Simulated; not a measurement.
## Electronic structure of C$_{2}$O$_{2}$ (charge −1, doublet) in real space

Input

```
crystal:
  periodic: [false, false, false]
  atoms:
    - {symbol: C, position_ang: [0.947985, -0.052655, 0.168370]}
    - {symbol: C, position_ang: [-0.115434, -0.689582, 0.502910]}
    - {symbol: O, position_ang: [1.841474, 0.486171, -0.496317]}
    - {symbol: O, position_ang: [-1.009013, -1.228464, 1.167488]}
basis:
  gaussian:
    orbitals: def2-TZVPD
total_charge: -1
magnetization:
  spin_polarized: true
  initial_magnetization: 1
hamiltonian:
  xc: {name: PBE0}
output:
  forces: true
  orbitals: {seedname: orbitals}
```

Launched as:

```sh
dft run input.yaml --threads 1 --pin off --max-ram 2610MiB --events-out events.jsonl --progress --plain --runs-dir runs
```

Geometry: PBE0-D3(BJ)/def2-SVPD; the highest occupied orbital lies above zero, a sign that basis and functional describe the outermost electron poorly.

Theory: isolated molecule in a Gaussian basis; Kohn-Sham density functional theory, functional PBE0.

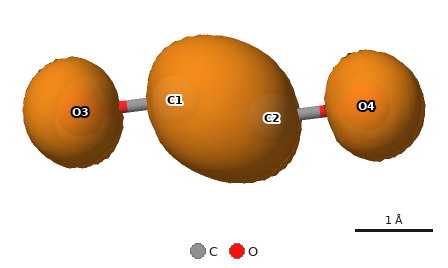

Figure 1. Isosurfaces of the spin density at +0.02 (orange) and −0.02 e/Å³ (purple), seen across its widest extent.

Describe the spin distribution.

The unpaired spin (1 electron) lies mostly on O4 (about 0.3), O3 (about 0.3), C2 (about 0.2) and C1 (about 0.2), in electrons by Hirshfeld's partition.

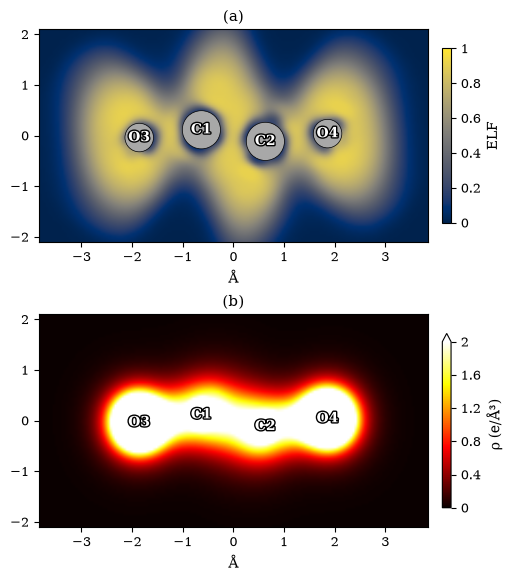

Figure 2. (a) electron localisation function; (b) total electron density on the molecular plane. Grey discs cover the atomic cores in the ELF map.

What does the map show?

- Atoms in the plane: C and O.
- C–O (1.24 Å): the density is about 3.1 e/Å³ at the midpoint; the ELF peaks at about 0.85 between the atoms: a polar covalent bond.
- C–C (1.28 Å): ρ is about 2.3 e/Å³ halfway; the ELF peaks at about 0.85 between the atoms (a multiple bond).
- The ELF also peaks beside O3 and O4, away from the bonds: non-bonding electrons, paired or unpaired.

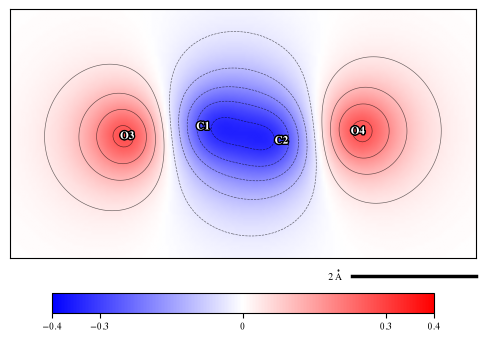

Figure 3. The HOMO−1 (α) on a plane 0.8 Å above the molecular plane (values in Å⁻³ᐟ²; the overall sign is arbitrary).

Describe this orbital and give its energy.

By Hirshfeld shares it lies mainly on C1 (about 25 %), C2 (about 25 %), O3 (about 25 %) and O4 (about 25 %); it is ungerade (odd under inversion). Its energy is −0.05 eV.

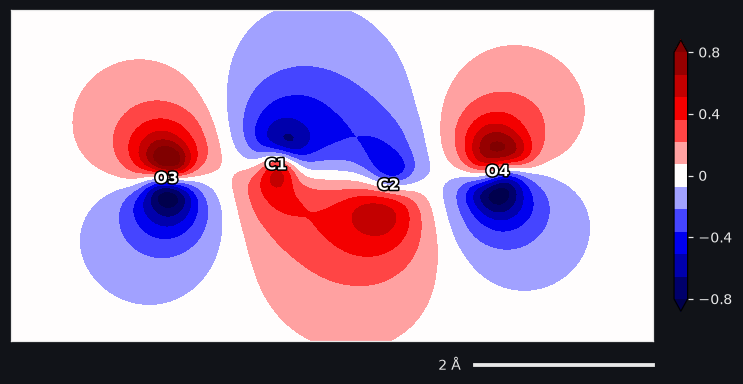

Figure 4. The HOMO (α) on the molecular plane (values in Å⁻³ᐟ²; the overall sign is arbitrary).

What is the character of this orbital?

By Hirshfeld shares it lies mainly on C1 (about 25 %), C2 (about 25 %), O3 (about 25 %) and O4 (about 25 %); it is ungerade (odd under inversion). Its energy is 0.46 eV.

Cost: the run behind this (4 atoms in its input) took 24 s of wall time on one thread of Intel Xeon at 2.5 GHz (Skylake/Cascade Lake). The host was shared, so the time is rough. The program was a development build.
